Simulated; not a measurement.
**C₆H₈N₂O: geometry at several levels**

Wanted for C₆H₈N₂O: geometry at several levels.

Method: the levels named in each step.

**1. The structure to begin with**

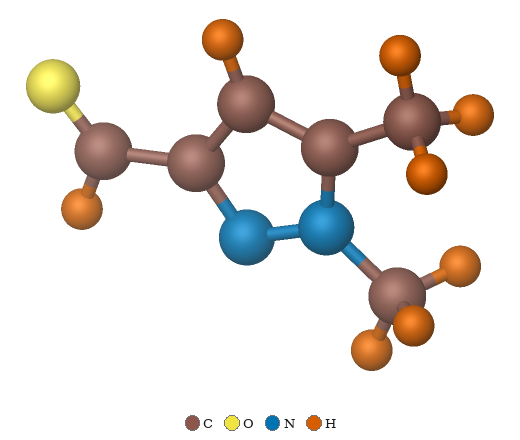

Start, viewed from a chosen angle; carbon brown, oxygen yellow, nitrogen blue, hydrogen orange.

Structure file:

```xyz
17

C    -2.1049    1.5413   -0.9765
C    -0.9807    0.7247   -0.4556
C     0.3731    0.9603   -0.4078
C     0.9241   -0.1910    0.1982
C     2.3120   -0.4821    0.5005
O     3.2453    0.2478    0.2703
N    -0.0450   -1.0596    0.4928
N    -1.1718   -0.5026    0.0988
C    -2.4191   -1.1866    0.2708
H    -1.7257    2.4816   -1.3660
H    -2.6324    1.0140   -1.7707
H    -2.8210    1.7610   -0.1833
H     0.9120    1.8193   -0.7485
H     2.4500   -1.4697    0.9808
H    -3.0922   -0.6066    0.9050
H    -2.2088   -2.1380    0.7540
H    -2.9023   -1.3584   -0.6928
```

**2. A rough first relaxation, PBE-D4/def2-SVP**

Input file input.yaml:

```yaml
crystal:
  periodic: [false, false, false]
  atoms:
    - { symbol: C, position_ang: [-2.10488, 1.54127, -0.97652] }
    - { symbol: C, position_ang: [-0.98067, 0.72473, -0.45556] }
    - { symbol: C, position_ang: [0.37311, 0.96031, -0.40776] }
    - { symbol: C, position_ang: [0.92414, -0.19104, 0.19822] }
    - { symbol: C, position_ang: [2.31203, -0.48213, 0.50049] }
    - { symbol: O, position_ang: [3.24526, 0.24776, 0.27035] }
    - { symbol: "N", position_ang: [-0.04503, -1.05963, 0.49282] }
    - { symbol: "N", position_ang: [-1.1718, -0.50263, 0.09879] }
    - { symbol: C, position_ang: [-2.41913, -1.18663, 0.27085] }
    - { symbol: H, position_ang: [-1.72571, 2.48163, -1.366] }
    - { symbol: H, position_ang: [-2.63235, 1.01398, -1.77073] }
    - { symbol: H, position_ang: [-2.82103, 1.761, -0.18329] }
    - { symbol: H, position_ang: [0.91202, 1.81931, -0.7485] }
    - { symbol: H, position_ang: [2.45, -1.46971, 0.9808] }
    - { symbol: H, position_ang: [-3.09221, -0.60658, 0.90498] }
    - { symbol: H, position_ang: [-2.20875, -2.13801, 0.754] }
    - { symbol: H, position_ang: [-2.90231, -1.35845, -0.69277] }
basis:
  gaussian: { orbitals: def2-SVP }
hamiltonian:
  xc: pbe
  dispersion: d4
relax:
  f_tol: 0.03
  max_steps: 200
```

Command:

```
dft run input.yaml --threads 4 --pin off --max-ram 10240MiB --backend cpu --events-out ev --progress --plain --runs-dir out
```

Log, cut to the lines that bear on the results:

```text
Warning: RAYON_NUM_THREADS=4 ignored (pool sized by the plan → 4); use --threads N
[...]
Functional definition: PBE
[...]
1899 factors; their error is unknown
[...]
mean field -11356.82144740 eV, -417.3554902620 hartree, gradient 4.2e-5 eV, S^2 0.000000; 0 other end points of the search recorded, 0 dependent functions left out
[...]
reference -11356.82148579 eV, -417.3554916728 hartree; 33, 33 occupied and 133, 133 virtual orbitals, 1899 factors
relax step   1: F+E_penalty+E_count = -11357.26429642 eV  Δ(F+E_penalty+E_count) = +0.000e0 eV  max|allowed force component| = 1.389e0 eV/Å  Δτ_max = 0.0000 Å  (33 SCF iters, accepted)
[...]
relax step   5: F+E_penalty+E_count = -11357.39348160 eV  Δ(F+E_penalty+E_count) = +9.239e-4 eV  max|allowed force component| = 1.842e-1 eV/Å  Δτ_max = 0.0172 Å  (34 SCF iters, rejected (line search))
[...]
relax step   6: F+E_penalty+E_count = -11357.39481242 eV  Δ(F+E_penalty+E_count) = -4.069e-4 eV  max|allowed force component| = 3.210e-3 eV/Å  Δτ_max = 0.0072 Å  (34 SCF iters, accepted)
1899 factors; their error is unknown
[...]
mean field -11356.95659994 eV, -417.3604570262 hartree, gradient 1.2e-5 eV, S^2 0.000000; 1 other end points of the search recorded, 0 dependent functions left out
[...]
reference -11356.95663872 eV, -417.3604584514 hartree; 33, 33 occupied and 133, 133 virtual orbitals, 1899 factors
Total energy: -11357.39485120 eV, -417.3765624630 hartree
Atom 0 at    -2.114079     1.555650    -0.981264 Å, force     0.001057     0.001166     0.000196 eV/Å
Atom 1 at    -0.980618     0.735109    -0.461789 Å, force    -0.003210    -0.000472    -0.000842 eV/Å
Atom 2 at     0.388439     0.967780    -0.409895 Å, force     0.000813    -0.000477     0.000861 eV/Å
Atom 3 at     0.933094    -0.195670     0.202267 Å, force     0.000547    -0.001483     0.000867 eV/Å
Atom 4 at     2.338988    -0.491743     0.508896 Å, force     0.000903    -0.001069     0.000828 eV/Å
Atom 5 at     3.270035     0.260949     0.265275 Å, force     0.000143     0.001082    -0.001076 eV/Å
Atom 6 at    -0.032010    -1.088573     0.508637 Å, force     0.000144     0.000784     0.000515 eV/Å
Atom 7 at    -1.169172    -0.514096     0.104041 Å, force    -0.001412    -0.000289     0.000548 eV/Å
Atom 8 at    -2.433025    -1.202041     0.278069 Å, force    -0.000959     0.001438    -0.001674 eV/Å
Atom 9 at    -1.734493     2.511949    -1.385142 Å, force    -0.000557    -0.000264    -0.000944 eV/Å
Atom 10 at    -2.663939     1.039293    -1.796742 Å, force     0.000608    -0.000248    -0.000134 eV/Å
Atom 11 at    -2.854006     1.794595    -0.187940 Å, force    -0.000351    -0.000174     0.000452 eV/Å
Atom 12 at     0.937624     1.847638    -0.759346 Å, force    -0.000332     0.000462     0.000355 eV/Å
Atom 13 at     2.488425    -1.498882     1.001248 Å, force     0.000157    -0.000602    -0.000250 eV/Å
Atom 14 at    -3.120976    -0.614561     0.919815 Å, force     0.001223    -0.000867    -0.000146 eV/Å
Atom 15 at    -2.215919    -2.169359     0.763157 Å, force     0.001397     0.001296    -0.000157 eV/Å
Atom 16 at    -2.925677    -1.382859    -0.699116 Å, force    -0.000171    -0.000282     0.000603 eV/Å
Dipole moment:    -1.188922     0.051634    -0.164973 e Å
```

Wall time 29 s (4 threads of Arm Neoverse N1, shared host); peak memory 0.24 GiB.

The steps of the relaxation:

```
step  energy from step 1 (eV)  largest force component (eV/Å)
   1                   0.0000                          1.3888
   2                  -0.1178                          0.5194
   3                  -0.1301                          0.0899
   4                  -0.1301                          0.0847
   5                  -0.1292                          0.1842
   6                  -0.1305                          0.0032
```

Step 1 is the start. Step 5 was tried and not accepted.

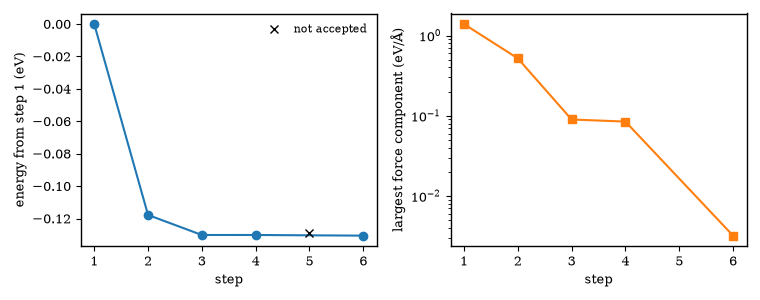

Energy and largest force along the relaxation.

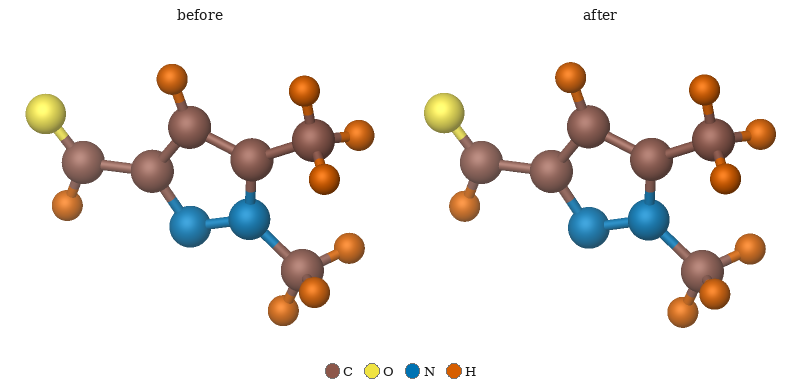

Before and after, at one scale.

Before: Bond lengths (14 of 17 bonds, heavy atoms first): C1–C2 1.484 Å, C2–C3 1.375 Å, C3–C4 1.413 Å, C4–C5 1.450 Å, C5–O6 1.207 Å, C4–N7 1.334 Å, C2–N8 1.360 Å, N7–N8 1.317 Å, N8–C9 1.433 Å, C1–H10 1.086 Å, C1–H11 1.090 Å, C1–H12 1.091 Å, C3–H13 1.070 Å, C5–H14 1.107 Å. Angles (14 of 28 angles, heavy atoms first): C1–C2–C3 131.6°, C1–C2–N8 122.2°, C3–C2–N8 106.2°, C2–C3–C4 105.0°, C3–C4–C5 128.8°, C3–C4–N7 110.0°, C5–C4–N7 121.2°, C4–C5–O6 125.4°, C4–N7–N8 106.3°, C2–N8–N7 112.5°, C2–N8–C9 127.0°, N7–N8–C9 120.5°, C2–C1–H10 109.7°, C2–C1–H11 110.9°.

After: Bond lengths (14 of 17 bonds, heavy atoms first): C1–C2 1.493 Å, C2–C3 1.390 Å, C3–C4 1.423 Å, C4–C5 1.469 Å, C5–O6 1.222 Å, C4–N7 1.350 Å, C2–N8 1.384 Å, N7–N8 1.337 Å, N8–C9 1.449 Å, C1–H10 1.105 Å, C1–H11 1.111 Å, C1–H12 1.111 Å, C3–H13 1.094 Å, C5–H14 1.131 Å. Angles (14 of 28 angles, heavy atoms first): C1–C2–C3 132.0°, C1–C2–N8 122.3°, C3–C2–N8 105.7°, C2–C3–C4 104.8°, C3–C4–C5 128.4°, C3–C4–N7 111.4°, C5–C4–N7 120.2°, C4–C5–O6 124.3°, C4–N7–N8 104.8°, C2–N8–N7 113.3°, C2–N8–C9 126.6°, N7–N8–C9 120.1°, C2–C1–H10 110.0°, C2–C1–H11 112.1°.

**3. Relaxation, HF/STO-3G**

Input file input.yaml:

```yaml
crystal:
  periodic: [false, false, false]
  atoms:
    - { symbol: C, position_ang: [-2.11407939, 1.55565038, -0.98126353] }
    - { symbol: C, position_ang: [-0.98061776, 0.73510897, -0.46178887] }
    - { symbol: C, position_ang: [0.38843866, 0.96777967, -0.40989545] }
    - { symbol: C, position_ang: [0.93309385, -0.19566954, 0.20226707] }
    - { symbol: C, position_ang: [2.33898773, -0.49174303, 0.50889559] }
    - { symbol: O, position_ang: [3.27003495, 0.26094889, 0.26527516] }
    - { symbol: "N", position_ang: [-0.03200962, -1.08857332, 0.50863748] }
    - { symbol: "N", position_ang: [-1.16917217, -0.51409601, 0.10404106] }
    - { symbol: C, position_ang: [-2.43302476, -1.20204066, 0.27806885] }
    - { symbol: H, position_ang: [-1.73449309, 2.51194931, -1.38514231] }
    - { symbol: H, position_ang: [-2.66393906, 1.03929325, -1.79674158] }
    - { symbol: H, position_ang: [-2.85400576, 1.79459481, -0.18794043] }
    - { symbol: H, position_ang: [0.93762411, 1.84763828, -0.75934586] }
    - { symbol: H, position_ang: [2.48842483, -1.49888202, 1.00124754] }
    - { symbol: H, position_ang: [-3.12097625, -0.61456072, 0.91981463] }
    - { symbol: H, position_ang: [-2.21591928, -2.16935904, 0.76315656] }
    - { symbol: H, position_ang: [-2.92567698, -1.38285923, -0.6991159] }
basis:
  gaussian: { orbitals: STO-3G }
hamiltonian:
  xc: hf
relax:
  f_tol: 0.004
  max_steps: 150
```

Command:

```
dft run input.yaml --threads 4 --pin off --max-ram 10240MiB --backend cpu --events-out ev --progress --plain --runs-dir out
```

Log, cut to the lines that bear on the results:

```text
Warning: RAYON_NUM_THREADS=4 ignored (pool sized by the plan → 4); use --threads N
[...]
Functional definition: HF
[...]
833 factors; integrals over basis functions are off by at most 1.2e-5 eV
[...]
mean field -11166.79641806 eV, -410.3721992373 hartree, gradient 8.2e-5 eV, S^2 0.000000; 0 other end points of the search recorded, 0 dependent functions left out
[...]
reference -11166.79641806 eV, -410.3721992373 hartree; 33, 33 occupied and 20, 20 virtual orbitals, 833 factors
relax step   1: F+E_penalty+E_count = -11166.79641806 eV  Δ(F+E_penalty+E_count) = +0.000e0 eV  max|allowed force component| = 2.465e0 eV/Å  Δτ_max = 0.0000 Å  (30 SCF iters, accepted)
[...]
relax step   6: F+E_penalty+E_count = -11167.01243140 eV  Δ(F+E_penalty+E_count) = -8.748e-5 eV  max|allowed force component| = 1.688e-2 eV/Å  Δτ_max = 0.0048 Å  (33 SCF iters, accepted)
[...]
Atom 7 at    -1.187779    -0.517085     0.103582 Å, force     0.000884    -0.000393    -0.000079 eV/Å
Atom 8 at    -2.468497    -1.222566     0.283513 Å, force     0.000860     0.000333     0.000103 eV/Å
Atom 9 at    -1.713662     2.514303    -1.385519 Å, force    -0.001104    -0.000186    -0.000092 eV/Å
Atom 10 at    -2.638728     1.069181    -1.793916 Å, force     0.000331    -0.000661     0.000351 eV/Å
Atom 11 at    -2.825991     1.815453    -0.208572 Å, force     0.000231    -0.000572     0.000404 eV/Å
Atom 12 at     0.897868     1.822827    -0.751113 Å, force     0.001623    -0.000795     0.000330 eV/Å
Atom 13 at     2.535883    -1.466460     0.990526 Å, force    -0.000535     0.000868     0.000185 eV/Å
Atom 14 at    -3.141386    -0.642719     0.917488 Å, force     0.000290    -0.000336    -0.000488 eV/Å
Atom 15 at    -2.254295    -2.176707     0.761038 Å, force    -0.001263     0.000943    -0.000706 eV/Å
Atom 16 at    -2.949329    -1.399213    -0.680109 Å, force    -0.000011     0.000339     0.000517 eV/Å
Dipole moment:    -0.818116     0.043769    -0.117513 e Å
```

Run time: 9.8 s. Hardware: 4 threads of Arm Neoverse N1, shared host; peak memory 0.13 GiB.

Relaxation path:

| step | energy from step 1 (eV) | largest force component (eV/Å) |
| --- | --- | --- |
| 1 | 0.0000 | 2.4647 |
| 2 | -0.2045 | 0.7761 |
| 3 | -0.2155 | 0.1545 |
| 4 | -0.2159 | 0.0521 |
| 5 | -0.2157 | 0.1026 |
| 6 | -0.2160 | 0.0169 |
| 7 | -0.2161 | 0.0033 |

Step 1 is the start. Step 5 was tried and not accepted.

Before: Bond lengths (14 of 17 bonds, heavy atoms first): C1–C2 1.493 Å, C2–C3 1.390 Å, C3–C4 1.423 Å, C4–C5 1.469 Å, C5–O6 1.222 Å, C4–N7 1.350 Å, C2–N8 1.384 Å, N7–N8 1.337 Å, N8–C9 1.449 Å, C1–H10 1.105 Å, C1–H11 1.111 Å, C1–H12 1.111 Å, C3–H13 1.094 Å, C5–H14 1.131 Å. Angles (14 of 28 angles, heavy atoms first): C1–C2–C3 132.0°, C1–C2–N8 122.3°, C3–C2–N8 105.7°, C2–C3–C4 104.8°, C3–C4–C5 128.4°, C3–C4–N7 111.4°, C5–C4–N7 120.2°, C4–C5–O6 124.3°, C4–N7–N8 104.8°, C2–N8–N7 113.3°, C2–N8–C9 126.6°, N7–N8–C9 120.1°, C2–C1–H10 110.0°, C2–C1–H11 112.1°.

After: Bond lengths (14 of 17 bonds, heavy atoms first): C1–C2 1.514 Å, C2–C3 1.357 Å, C3–C4 1.424 Å, C4–C5 1.505 Å, C5–O6 1.221 Å, C4–N7 1.336 Å, C2–N8 1.390 Å, N7–N8 1.382 Å, N8–C9 1.473 Å, C1–H10 1.085 Å, C1–H11 1.088 Å, C1–H12 1.088 Å, C3–H13 1.076 Å, C5–H14 1.103 Å. Angles (14 of 28 angles, heavy atoms first): C1–C2–C3 131.5°, C1–C2–N8 122.1°, C3–C2–N8 106.3°, C2–C3–C4 106.0°, C3–C4–C5 128.4°, C3–C4–N7 111.9°, C5–C4–N7 119.7°, C4–C5–O6 124.2°, C4–N7–N8 103.8°, C2–N8–N7 111.9°, C2–N8–C9 127.9°, N7–N8–C9 120.1°, C2–C1–H10 109.5°, C2–C1–H11 111.0°.

[end of part 1 of 2]
